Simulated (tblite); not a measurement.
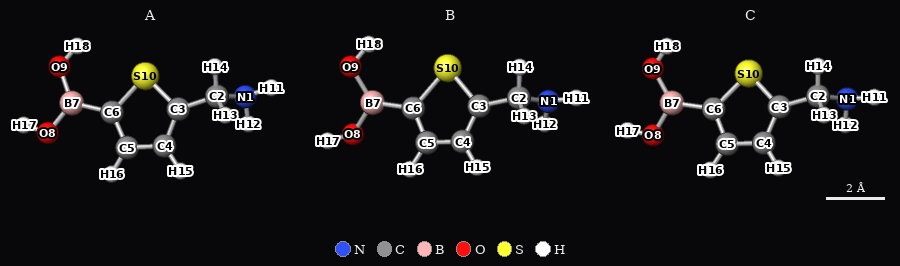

3 geometries from one relaxation of C₅H₈BNO₂S, in shuffled order. The picture is a ball-and-stick view, seen at a tilt.

Method: tblite, GFN2-xTB geometry optimisation, gas phase. 

> Order the frames from highest to lowest energy.

B, C, A. They are steps 0, 20, 95, at +136.8 kJ/mol, +5.68 kJ/mol relative to the last. The energy falls by 136.8 kJ/mol in 95 geometry steps. H17 moves most after the best rigid fit: 0.60 Å. By element the largest moves are H 0.60 Å, O 0.59 Å, S 0.36 Å, N 0.22 Å, C 0.18 Å, B 0.17 Å. Among the contacts that change: C3–S10 1.868 → 1.726 Å, C6–S10 1.851 → 1.743 Å, B7–O9 1.467 → 1.361 Å, B7–O8 1.447 → 1.351 Å. Bond angles that change, for instance: H11–N1–H12 115.9° → 108.1°, C3–S10–C6 84.8° → 92.3°, B7–O9–H18 110.3° → 116.4°. Groups turn about B7–O8 by about 55°, C6–B7 by about 30°, B7–O9 by about 20°. The run took 0.62 s on 1 thread of Arm Neoverse V2, with other jobs on the host.
